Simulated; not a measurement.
# Mg2C: from a guess to a relaxed structure, part 2 of 3

Where does this trial cell of Mg2C go when cell and atoms are let free?

DFT PBE, scalar-relativistic, plane waves, PAW. Earlier steps stand in the parts before.

## 4. Rough relaxation on the coarse mesh

input.yaml reads:

```yaml
crystal:
  lattice:
    - [2.79525424, 0.0, 0.0]
    - [-1.39762712, 2.42076118, 0.0]
    - [0.0, 0.0, 17.0]
  atoms:
    - { symbol: Mg, position: [0.33333333, 0.66666667, 0.4377991] }
    - { symbol: Mg, position: [0.66666667, 0.33333333, 0.5622009] }
    - { symbol: C, position: [0.0, 0.0, 0.5] }
  periodic: [true, true, false]
basis:
  ecutwfc: 420
kpoints:
  mp_grid: { grid: [6, 6, 1] }
hamiltonian:
  xc: pbe
scf:
  occupations: { method: gaussian, width: 0.1 }
  lower_state_search: "off"
output:
  forces: true
  stress: true
  eigenvalues: true
relax:
  adjacent_minimum: "off"
  f_tol: 0.04
  max_steps: 70
  cell: { stress_2d_tol: 0.16 }
```

The run is started by

```
> dft run input.yaml --threads 1 --pin off --max-ram 2048MiB --backend cpu --events-out ev --progress --plain --runs-dir out
```

The program printed:

```text
Warning: crystal.periodic: the lattice vector that does not repeat stood 0.000° off the slab's normal, 17.000 Å along it as the deck builds it. The run solves the slab on a vector along the normal, 28.030 Å long, with every atom where it was (on the deck's vector they left 14.89 Å outside them, and the widest stretch free of ions among them is 1.06 Å). A fractional position that the run reports is one of the run's cell, which starts as this one, and not of the deck's: it goes into a deck with that cell's vectors. The slab on that cell runs as it stands in a deck that lists each atom with its symbol and moment, types crystal.periodic and leaves out crystal.checkpoint, crystal.saddle_side, crystal.structure_sha256, crystal.space_group, crystal.setting, crystal.reduce_to_primitive, crystal.supercell, crystal.defects and each atom's wyckoff. Where those keys changed the vectors of the plane, lay the indices of each lattice_plane and lattice_line anew on these rows. Along the normal they count this vector already. An outside_sphere can name other atoms there (type this run's as sites). In the order of the run's atom list the slab is: crystal.lattice: [[2.79525424, 0.0, 0.0], [-1.39762712, 2.42076118, 0.0], [0.0, -0.0, 28.0296612]]; position: [0.33333333, 0.66666667, 0.265525317872911]; position: [0.6666666699999999, 0.33333333, 0.3409750560952196]; position: [0.0, 0.0, 0.3032501869840653];
Warning: RAYON_NUM_THREADS=1 ignored (pool sized by the plan → 1); use --threads N
crystal.periodic: the lattice vector that does not repeat stood 0.000° off the slab's normal, 17.000 Å along it as the deck builds it. The run solves the slab on a vector along the normal, 28.030 Å long, with every atom where it was (on the deck's vector they left 14.89 Å outside them, and the widest stretch free of ions among them is 1.06 Å). A fractional position that the run reports is one of the run's cell, which starts as this one, and not of the deck's: it goes into a deck with that cell's vectors. The slab on that cell runs as it stands in a deck that lists each atom with its symbol and moment, types crystal.periodic and leaves out crystal.checkpoint, crystal.saddle_side, crystal.structure_sha256, crystal.space_group, crystal.setting, crystal.reduce_to_primitive, crystal.supercell, crystal.defects and each atom's wyckoff. Where those keys changed the vectors of the plane, lay the indices of each lattice_plane and lattice_line anew on these rows. Along the normal they count this vector already. An outside_sphere can name other atoms there (type this run's as sites). In the order of the run's atom list the slab is: crystal.lattice: [[2.79525424, 0.0, 0.0], [-1.39762712, 2.42076118, 0.0], [0.0, -0.0, 28.0296612]]; position: [0.33333333, 0.66666667, 0.265525317872911]; position: [0.6666666699999999, 0.33333333, 0.3409750560952196]; position: [0.0, 0.0, 0.3032501869840653];
Engine: dft, aarch64-unknown-linux-gnu
Pseudopotentials: kind: paw
Pseudopotential: Mg, paw, valence charge 10, recommended cutoff 420 eV (normal), Mg.paw
Pseudopotential: C, paw, valence charge 4, recommended cutoff 420 eV (normal), C.paw
Functional definition: PBE
  parameter kappa = 0.804
  parameter beta = 0.06672455060314922
  exchange = pbe_x(kappa = kappa, mu = beta*pi^2/3)
  correlation = pbe_c(beta = beta)
Crystal: 3 atoms, lattice volume = 189.667 Å³
Basis set: ecut = 420 eV, 3753 PW (Γ), exchange–correlation on 40×40×384 points (8 copies of the dense FFT grid, shifted against one another)
Bands: 16, of which v1, the nominal top of the filled ones, is band 12 counted from 1 (11 counted from 0)
Symmetry: 12 space group operations
Space group: P-3m1 (ITA 164), of the structure as read, at distance tolerance 5.7e-5 Å
k-points: 7 of 36
Non-local potential: Mg, projectors of the file, l = 0: 3, l = 1: 2, l = 2: 1
Non-local potential: C, projectors of the file, l = 0: 2, l = 1: 2, l = 2: 1
PAW form: soft (Blöchl's): semilocal exchange-correlation on the pseudo side does not see the compensation charge
PAW one-centre angular grid: Mg, 110 points (default); XC on 64 Gauss nodes
PAW one-centre angular grid: C, 110 points (default); XC on 64 Gauss nodes
Initial density: superposition of atomic densities (neutral atoms: chi_scale 0, normalization atom), corrected by the library's trained network
Initial wavefunctions: pseudopotential atomic-orbital guess
Functional: x = pbe(κ = 0.804, μ = 0.2195149727645171), c = pbe(β = 0.06672455060314922)
SCF iter   1: F=—  HF=-4093.579003 eV  |F-HF|=—  |Δ(HF+E_count)|=         —  Δρ=1.02e-2  dr2=9.31e-1  ethr=1.77e-3  ⟨swp⟩=10.6  Hψ=847  notcnv=0
preconditioner: auto → LDOS  [insulator: Δε(μ)=0.169 eV  Ē_g=7.820 eV  σ=0.100 eV  W_gap=0.53  n_scr=16 (ndim 8)  ℏωp=7.6 eV  f_vac=0.741  D(μ)=2.41/eV (n_scr^D=12)  ε∞_Penn≈2.0  β→1.0]
SCF iter   2: F=—  HF=-4093.485854 eV  |F-HF|=—  |Δ(HF+E_count)|=   9.31e-2  Δρ=4.58e-3  dr2=2.95e-2  ethr=1.77e-3  ⟨swp⟩=3.0  Hψ=216  notcnv=0
SCF iter   3: F=—  HF=-4093.492833 eV  |F-HF|=—  |Δ(HF+E_count)|=   6.98e-3  Δρ=1.17e-3  dr2=1.59e-3  ethr=1.23e-4  ⟨swp⟩=3.3  Hψ=218  notcnv=0
SCF iter   4: F=—  HF=-4093.494456 eV  |F-HF|=—  |Δ(HF+E_count)|=   1.62e-3  Δρ=2.87e-4  dr2=3.59e-4  ethr=6.63e-6  ⟨swp⟩=3.4  Hψ=204  notcnv=0
SCF iter   5: F=—  HF=-4093.494421 eV  |F-HF|=—  |Δ(HF+E_count)|=   3.53e-5  Δρ=8.14e-5  dr2=6.32e-5  ethr=1.49e-6  ⟨swp⟩=2.3  Hψ=133  notcnv=0
SCF iter   6: F=—  HF=-4093.494445 eV  |F-HF|=—  |Δ(HF+E_count)|=   2.39e-5  Δρ=3.76e-5  dr2=1.11e-5  ethr=2.63e-7  ⟨swp⟩=2.3  Hψ=140  notcnv=0
SCF iter   7: F=—  HF=-4093.494443 eV  |F-HF|=—  |Δ(HF+E_count)|=   1.95e-6  Δρ=7.47e-6  dr2=4.18e-7  ethr=4.64e-8  ⟨swp⟩=2.1  Hψ=142  notcnv=0
SCF iter   8: F=-4093.494443 eV  HF=-4093.494443 eV  |F-HF|=4.22e-8  |Δ(HF+E_count)|=   2.56e-9  Δρ=2.48e-6  dr2=5.25e-8  ethr=4.17e-10  ⟨swp⟩=10.9  Hψ=681  notcnv=0
SCF 1 converged in 8 iterations: F = -4093.494443 eV  dr2 = 5.25e-8
relax step   1: F+E_penalty+E_count = -4093.49444255 eV  Δ(F+E_penalty+E_count) = +0.000e0 eV  max|allowed force component| = 3.931e0 eV/Å  Δτ_max = 0.0000 Å  P = +39.689 N/m  Ω = 189.667 Å³  fix = [c, alpha, beta]  reactions: c +0.000 N/m  (8 SCF iters, dr2 threshold 1.00e-7 eV, accepted)
Crystal: 3 atoms, lattice volume = 208.764 Å³
Basis set: ecut = 420 eV, 4029 PW (Γ), exchange–correlation on 40×40×384 points (8 copies of the dense FFT grid, shifted against one another)
Initial density: handed on by an earlier stage of this run
Initial wavefunctions: those handed on with the density
SCF iter   1: F=—  HF=-4095.157710 eV  |F-HF|=—  |Δ(HF+E_count)|=         —  Δρ=1.62e-2  dr2=1.76e0  ethr=3.10e-3  ⟨swp⟩=6.7  Hψ=587  notcnv=0
preconditioner: auto → LDOS  [insulator: Δε(μ)=0.196 eV  Ē_g=7.327 eV  σ=0.100 eV  W_gap=0.61  n_scr=16 (ndim 8)  ℏωp=7.3 eV  f_vac=0.746  D(μ)=2.91/eV (n_scr^D=14)  ε∞_Penn≈2.0  β→1.0]
SCF iter   2: F=—  HF=-4094.949758 eV  |F-HF|=—  |Δ(HF+E_count)|=   2.08e-1  Δρ=6.73e-3  dr2=6.35e-2  ethr=3.10e-3  ⟨swp⟩=2.7  Hψ=226  notcnv=0
SCF iter   3: F=—  HF=-4094.967120 eV  |F-HF|=—  |Δ(HF+E_count)|=   1.74e-2  Δρ=2.72e-3  dr2=1.99e-2  ethr=2.64e-4  ⟨swp⟩=2.9  Hψ=184  notcnv=0
SCF iter   4: F=—  HF=-4094.968584 eV  |F-HF|=—  |Δ(HF+E_count)|=   1.46e-3  Δρ=6.46e-4  dr2=2.01e-3  ethr=8.31e-5  ⟨swp⟩=2.0  Hψ=167  notcnv=0
SCF iter   5: F=—  HF=-4094.968189 eV  |F-HF|=—  |Δ(HF+E_count)|=   3.95e-4  Δρ=2.81e-4  dr2=5.07e-4  ethr=8.38e-6  ⟨swp⟩=2.0  Hψ=156  notcnv=0
SCF iter   6: F=—  HF=-4094.968094 eV  |F-HF|=—  |Δ(HF+E_count)|=   9.50e-5  Δρ=8.70e-5  dr2=7.85e-5  ethr=2.11e-6  ⟨swp⟩=2.0  Hψ=129  notcnv=0
SCF iter   7: F=—  HF=-4094.968096 eV  |F-HF|=—  |Δ(HF+E_count)|=   1.74e-6  Δρ=1.11e-5  dr2=6.72e-7  ethr=3.27e-7  ⟨swp⟩=2.1  Hψ=153  notcnv=0
SCF iter   8: F=-4094.968095 eV  HF=-4094.968095 eV  |F-HF|=2.03e-7  |Δ(HF+E_count)|=   4.08e-7  Δρ=5.50e-6  dr2=2.76e-7  ethr=1.25e-9  ⟨swp⟩=12.4  Hψ=747  notcnv=0
SCF 2 converged in 8 iterations: F = -4094.968095 eV  dr2 = 2.76e-7
relax step   2: F+E_penalty+E_count = -4094.96809521 eV  Δ(F+E_penalty+E_count) = -1.474e0 eV  max|allowed force component| = 2.081e0 eV/Å  Δτ_max = 0.0244 Å  P = +23.968 N/m  Ω = 208.764 Å³  energy of the carried Pulay correction = -3.429e-3 eV  fix = [c, alpha, beta]  reactions: c +0.000 N/m  (8 SCF iters, dr2 threshold 3.00e-7 eV, accepted)
Crystal: 3 atoms, lattice volume = 228.762 Å³
Basis set: ecut = 420 eV, 4461 PW (Γ), exchange–correlation on 40×40×384 points (8 copies of the dense FFT grid, shifted against one another)
SCF iter   1: F=—  HF=-4095.991542 eV  |F-HF|=—  |Δ(HF+E_count)|=         —  Δρ=1.34e-2  dr2=1.31e0  ethr=3.10e-3  ⟨swp⟩=7.4  Hψ=633  notcnv=0
preconditioner: auto → LDOS  [insulator: Δε(μ)=0.201 eV  Ē_g=7.031 eV  σ=0.100 eV  W_gap=0.53  n_scr=16 (ndim 8)  ℏωp=6.9 eV  f_vac=0.745  D(μ)=3.02/eV (n_scr^D=12)  ε∞_Penn≈2.0  β→1.0]
SCF iter   2: F=—  HF=-4095.838283 eV  |F-HF|=—  |Δ(HF+E_count)|=   1.53e-1  Δρ=5.84e-3  dr2=9.69e-2  ethr=3.10e-3  ⟨swp⟩=2.0  Hψ=198  notcnv=0
SCF iter   3: F=—  HF=-4095.841153 eV  |F-HF|=—  |Δ(HF+E_count)|=   2.87e-3  Δρ=1.81e-3  dr2=5.89e-3  ethr=4.04e-4  ⟨swp⟩=2.6  Hψ=176  notcnv=0
SCF iter   4: F=—  HF=-4095.843374 eV  |F-HF|=—  |Δ(HF+E_count)|=   2.22e-3  Δρ=3.77e-4  dr2=6.85e-4  ethr=2.45e-5  ⟨swp⟩=2.6  Hψ=178  notcnv=0
SCF iter   5: F=—  HF=-4095.843425 eV  |F-HF|=—  |Δ(HF+E_count)|=   5.05e-5  Δρ=2.39e-4  dr2=1.18e-4  ethr=2.86e-6  ⟨swp⟩=2.0  Hψ=184  notcnv=0
SCF iter   6: F=—  HF=-4095.843485 eV  |F-HF|=—  |Δ(HF+E_count)|=   6.03e-5  Δρ=9.29e-5  dr2=3.51e-5  ethr=4.93e-7  ⟨swp⟩=2.1  Hψ=187  notcnv=0
SCF iter   7: F=—  HF=-4095.843489 eV  |F-HF|=—  |Δ(HF+E_count)|=   4.27e-6  Δρ=1.62e-5  dr2=2.21e-6  ethr=1.46e-7  ⟨swp⟩=2.1  Hψ=150  notcnv=0
SCF iter   8: F=—  HF=-4095.843489 eV  |F-HF|=—  |Δ(HF+E_count)|=   1.76e-7  Δρ=1.27e-5  dr2=7.21e-7  ethr=1.25e-9  ⟨swp⟩=10.9  Hψ=615  notcnv=0
SCF iter   9: F=-4095.843489 eV  HF=-4095.843489 eV  |F-HF|=3.13e-8  |Δ(HF+E_count)|=   7.58e-8  Δρ=4.11e-6  dr2=7.49e-8  ethr=1.25e-9  ⟨swp⟩=6.3  Hψ=366  notcnv=0
SCF 3 converged in 9 iterations: F = -4095.843489 eV  dr2 = 7.49e-8
relax step   3: F+E_penalty+E_count = -4095.84348934 eV  Δ(F+E_penalty+E_count) = -8.754e-1 eV  max|allowed force component| = 6.298e-1 eV/Å  Δτ_max = 0.0313 Å  P = +12.601 N/m  Ω = 228.762 Å³  energy of the carried Pulay correction = -6.687e-3 eV  fix = [c, alpha, beta]  reactions: c +0.000 N/m  (9 SCF iters, dr2 threshold 3.00e-7 eV, accepted)
[... from here on, the SCF cycles and remarks between the steps are left out ...]
relax step   4: F+E_penalty+E_count = -4096.26804924 eV  Δ(F+E_penalty+E_count) = -4.246e-1 eV  max|allowed force component| = 2.036e-1 eV/Å  Δτ_max = 0.0200 Å  P = +6.506 N/m  Ω = 249.534 Å³  energy of the carried Pulay correction = -9.761e-3 eV  fix = [c, alpha, beta]  reactions: c +0.000 N/m  (6 SCF iters, dr2 threshold 3.00e-7 eV, accepted)
relax step   5: F+E_penalty+E_count = -4096.50683507 eV  Δ(F+E_penalty+E_count) = -2.388e-1 eV  max|allowed force component| = 3.095e-1 eV/Å  Δτ_max = 0.1114 Å  P = +2.610 N/m  Ω = 271.763 Å³  energy of the carried Pulay correction = -1.275e-2 eV  fix = [c, alpha, beta]  reactions: c +0.000 N/m  (6 SCF iters, dr2 threshold 3.00e-7 eV, accepted)
relax step   6: F+E_penalty+E_count = -4096.53100883 eV  Δ(F+E_penalty+E_count) = -2.417e-2 eV  max|allowed force component| = 1.872e-1 eV/Å  Δτ_max = 0.0029 Å  P = +0.627 N/m  Ω = 279.258 Å³  energy of the carried Pulay correction = -1.370e-2 eV  fix = [c, alpha, beta]  reactions: c +0.000 N/m  (9 SCF iters, dr2 threshold 3.00e-7 eV, accepted)
relax step   7: F+E_penalty+E_count = -4096.53441927 eV  Δ(F+E_penalty+E_count) = -3.410e-3 eV  max|allowed force component| = 2.923e-2 eV/Å  Δτ_max = 0.0115 Å  P = -0.017 N/m  Ω = 280.946 Å³  energy of the carried Pulay correction = -1.390e-2 eV  fix = [c, alpha, beta]  reactions: c -0.000 N/m  (6 SCF iters, dr2 threshold 3.00e-7 eV, accepted)
relax step   8: F+E_penalty+E_count = -4096.66684761 eV  Δ(F+E_penalty+E_count) = -1.324e-1 eV  max|allowed force component| = 2.485e-2 eV/Å  Δτ_max = 0.0000 Å  P = +1.688 N/m  Ω = 280.946 Å³  fix = [c, alpha, beta]  reactions: c +0.000 N/m  stress off target by 1.69e0 N/m on what of the cell is left free  SCF on the basis re-selected at this cell (its energy is not comparable with the rows above)  (7 SCF iters)
relax step   9: F+E_penalty+E_count = -4096.68384145 eV  Δ(F+E_penalty+E_count) = -1.699e-2 eV  max|allowed force component| = 6.420e-2 eV/Å  Δτ_max = 0.0101 Å  P = +0.633 N/m  Ω = 287.914 Å³  energy of the carried Pulay correction = -8.470e-4 eV  fix = [c, alpha, beta]  reactions: c +0.000 N/m  (6 SCF iters, dr2 threshold 3.00e-7 eV, accepted)
relax step  10: F+E_penalty+E_count = -4096.69190788 eV  Δ(F+E_penalty+E_count) = -8.066e-3 eV  max|allowed force component| = 1.092e-1 eV/Å  Δτ_max = 0.0210 Å  P = +0.171 N/m  Ω = 294.077 Å³  energy of the carried Pulay correction = -1.733e-3 eV  fix = [c, alpha, beta]  reactions: c +0.000 N/m  (7 SCF iters, dr2 threshold 3.00e-7 eV, accepted)
relax step  11: F+E_penalty+E_count = -4096.70163480 eV  Δ(F+E_penalty+E_count) = -9.727e-3 eV  max|allowed force component| = 1.030e-1 eV/Å  Δτ_max = 0.0571 Å  P = -0.284 N/m  Ω = 306.130 Å³  energy of the carried Pulay correction = -3.901e-3 eV  fix = [c, alpha, beta]  reactions: c -0.000 N/m  (7 SCF iters, dr2 threshold 3.00e-7 eV, accepted)
relax step  12: F+E_penalty+E_count = -4096.70142063 eV  Δ(F+E_penalty+E_count) = +2.142e-4 eV  max|allowed force component| = 5.697e-2 eV/Å  Δτ_max = 0.0309 Å  P = -0.111 N/m  Ω = 309.050 Å³  energy of the carried Pulay correction = -4.524e-3 eV  fix = [c, alpha, beta]  reactions: c -0.000 N/m  (6 SCF iters, dr2 threshold 3.00e-7 eV, accepted)
relax step  13: F+E_penalty+E_count = -4096.70324064 eV  Δ(F+E_penalty+E_count) = -1.820e-3 eV  max|allowed force component| = 1.738e-3 eV/Å  Δτ_max = 0.0173 Å  P = +0.080 N/m  Ω = 305.642 Å³  energy of the carried Pulay correction = -3.800e-3 eV  fix = [c, alpha, beta]  reactions: c +0.000 N/m  (5 SCF iters, dr2 threshold 2.03e-7 eV, accepted)
iter 1 solved again at ethr=3.22e-7 eV; its pass at ethr=3.10e-3 eV (dr2=7.73e-5 eV) is discarded
SCF iter   1: F=—  HF=-4096.706967 eV  |F-HF|=—  |Δ(HF+E_count)|=         —  Δρ=1.22e-4  dr2=9.30e-6  ethr=3.22e-7  ⟨swp⟩=5.6  Hψ=1122  notcnv=0
preconditioner: auto → LDOS  [insulator: Δε(μ)=0.179 eV  Ē_g=6.694 eV  σ=0.100 eV  W_gap=0.75  n_scr=14 (ndim 8)  ℏωp=6.0 eV  f_vac=0.772  D(μ)=1.85/eV (n_scr^D=8)  ε∞_Penn≈1.8  β→1.0]
SCF iter   2: F=—  HF=-4096.707441 eV  |F-HF|=—  |Δ(HF+E_count)|=   4.74e-4  Δρ=1.89e-5  dr2=7.97e-7  ethr=3.87e-8  ⟨swp⟩=2.4  Hψ=150  notcnv=0
SCF iter   3: F=—  HF=-4096.707466 eV  |F-HF|=—  |Δ(HF+E_count)|=   2.52e-5  Δρ=4.01e-6  dr2=6.21e-8  ethr=3.32e-9  ⟨swp⟩=3.0  Hψ=169  notcnv=0
SCF iter   4: F=—  HF=-4096.707466 eV  |F-HF|=—  |Δ(HF+E_count)|=   1.52e-7  Δρ=1.01e-6  dr2=6.51e-9  ethr=2.59e-10  ⟨swp⟩=2.9  Hψ=180  notcnv=0
SCF iter   5: F=—  HF=-4096.707466 eV  |F-HF|=—  |Δ(HF+E_count)|=   1.78e-8  Δρ=4.14e-7  dr2=6.37e-10  ethr=2.71e-11  ⟨swp⟩=2.7  Hψ=186  notcnv=0
SCF iter   6: F=-4096.707466 eV  HF=-4096.707466 eV  |F-HF|=4.41e-10  |Δ(HF+E_count)|=   2.71e-9  Δρ=7.50e-8  dr2=6.27e-11  ethr=1.00e-12  ⟨swp⟩=9.1  Hψ=573  notcnv=0
SCF 14 converged in 6 iterations: F = -4096.707466 eV  dr2 = 6.27e-11
relax step  14: F+E_penalty+E_count = -4096.70746629 eV  Δ(F+E_penalty+E_count) = -4.226e-3 eV  max|allowed force component| = 1.987e-3 eV/Å  Δτ_max = 0.0000 Å  P = +0.100 N/m  Ω = 305.642 Å³  fix = [c, alpha, beta]  reactions: c +0.000 N/m  stress off target by 9.97e-2 N/m on what of the cell is left free  SCF on the basis re-selected at this cell (its energy is not comparable with the rows above)  (6 SCF iters)
basis re-selected at this cell: Δ(F+E_penalty+E_count) = -4.226e-3 eV, ΔP = +0.020 N/m vs the last step (what re-selecting the basis moved, of the pressure what is left beyond the Pulay correction that the steps carried, after the strain that the cell walked since its last selection, with what the two solves' SCF thresholds leave and, on support functions, any second-order correction that the steps lacked; it is no measure of the basis error at this ecutwfc). This SCF's stress stands 9.97e-2 N/m from its target on what of the cell is left free (relax.cell.stress_2d_tol is 1.60e-1 N/m) and its largest allowed force component is 1.99e-3 eV/Å (relax.f_tol is 4.00e-2 eV/Å): within both
SCF converged after 6 iterations
Free energy (F): -4096.707466 eV
Harris-Foulkes:  -4096.707466 eV  (|F-HF|=4.41e-10)
Internal energy: -4096.698212 eV  (E = F + TS)
E sigma→0 (E₀):  -4096.702839 eV
Entropy (-TS):   -0.009255 eV (-3.085 meV/atom)
Fermi energy:    -2.659877 eV
--- Per-component energies (eV) ---
  E_band       = -898.051979
  E_kinetic    = 236.895355
  E_local      = -31723.836912  (includes V_loc(G=0)·N_el)
  E_nonlocal   = 217.565778
  E_hartree    = 15282.246686
  E_xc         = -105.163033
  E_vxc        = -133.200760  (∫ρ·V_xc dr)
  E_paw        = -682.428507  (= ΣΔE_a)
  E_vpaw       = -59.967541  (= ΣTr[D̂ρ^β])
  E_aug_tail   = 0.000004  (compensation charges beyond the density's cutoff)
  E_ewald      = 12678.022417
  E_smearing   = -0.009255  (= −TS)
  E_closure    = 0.000000  (closes the sum)
  Σ components = -4096.707466   (vs F -4096.707466, Δ=0.00e0)
--- Forces (eV/Å), atoms counted from 1 ---
  atom   1  Mg     0.00000000     0.00000000    -0.00198730
  atom   2  Mg    -0.00000000    -0.00000000     0.00198730
  atom   3  C      0.00000000     0.00000000     0.00000000
  max |Σ_I F_I| component: 2.31e-18 eV/Å
--- 2D stress c σ (N/m, compression-positive) ---
        0.099666      -0.000000      -0.000000
       -0.000000       0.099666      -0.000000
       -0.000000      -0.000000       0.000000
  P = ½ c Tr σ = 0.0997 N/m
--- Band table (eV; the first three rows and the last of 7) ---
  k-point 0: bands = ["-77.8161", "-77.8029", "-44.6734", "-44.6194", "-44.5322", "-44.5322", "-44.5037", "-44.5037", "-13.0215", "-6.1846", "-3.3090", "-2.5166", "-2.5166", "-1.3743 (-1.3744°)", "-0.1836", "0.1591"]
  k-point 1: bands = ["-77.8152", "-77.8035", "-44.6710", "-44.6242", "-44.5344", "-44.5317", "-44.5056", "-44.5026", "-12.7380", "-5.8114", "-4.0562", "-2.7806", "-2.6012", "-1.0703 (-1.0703°)", "0.2886", "0.5438"]
  k-point 2: bands = ["-77.8130", "-77.8053", "-44.6647", "-44.6351", "-44.5384", "-44.5310", "-44.5092", "-44.5007", "-12.0283", "-5.9245", "-4.7922", "-3.2247", "-1.4765", "-0.6243", "1.2233", "1.5849"]
  k-point 6: bands = ["-77.8090", "-77.8090", "-44.6512", "-44.6512", "-44.5476", "-44.5176", "-44.5176", "-44.5010", "-11.3212", "-5.8508", "-5.8508", "-3.5662", "0.1440", "0.1440", "1.6218", "1.6218"]
  ° read free of the cell's end (the report's vacuum.weakly_bound_levels)
--- Relaxed structure (12 steps of the walk, 12 accepted, 2 SCFs on fresh bases) ---
  F+E_penalty+E_count = -4096.70746629 eV   max|allowed force component| = 1.987e-3 eV/Å   (the final SCF, on the basis selected at the relaxed cell)
  cell:  # Å, volume = 305.6422 Å³
    - [3.5483990181756435, 9.994478869209537e-34, 4.424281392737986e-80]
    - [-1.7741995090878218, 3.073003692503867, -2.202573533994395e-80]
    - [4.436487628401418e-79, 1.1077685899665907e-81, 28.0296612]
  atoms:
    - { symbol: Mg, position: [0.3333333333333333, 0.6666666666666667, 0.2715479518160047] }
    - { symbol: Mg, position: [0.6666666666666665, 0.33333333333333337, 0.334952422152126] }
    - { symbol: C, position: [-1.5858937323290405e-34, -1.5856522343043815e-34, 0.3032501869840653] }
```

Wall time 30 s (1 thread of Arm Neoverse V1, shared host); peak memory 0.41 GiB.

Relaxation path:

```tsv
step	energy from step 1 (eV/cell)	largest force component (eV/Å)	area (Å²)
1	0.0000	3.9306	6.767
2	-1.4737	2.0807	7.448
3	-2.3490	0.6298	8.161
4	-2.7736	0.2036	8.902
5	-3.0124	0.3095	9.696
6	-3.0366	0.1872	9.963
7	-3.0400	0.0292	10.023
8	-3.1724	0.0249	10.023
9	-3.1894	0.0642	10.272
10	-3.1975	0.1092	10.492
11	-3.2072	0.1030	10.922
12	-3.2070	0.0570	11.026
13	-3.2088	0.0017	10.904
14	-3.2130	0.0020	10.904
```

Step 1 is the start. The plane-wave basis is chosen anew at steps 8, 14, where the geometry repeats and the energy can jump. The program itself set the box along c to 28.0 Å, to cut off the images.

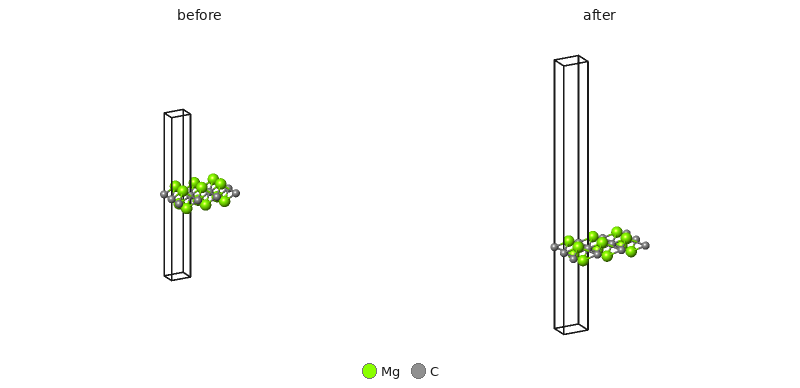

The sheet before (left) and after (right) the relaxation, at one scale.

```tsv
	before	after
a (Å)	2.795	3.548
b (Å)	2.795	3.548
γ (°)	120.0	120.0
area (Å²/atom)	2.26	3.63
thickness between outermost nuclei (Å)	2.11	1.78
shortest distance (Å)	1.929	2.233
layer group	p-3m1 (No. 72)	p-3m1 (No. 72)
```

(Continued in part 3 of 3.)
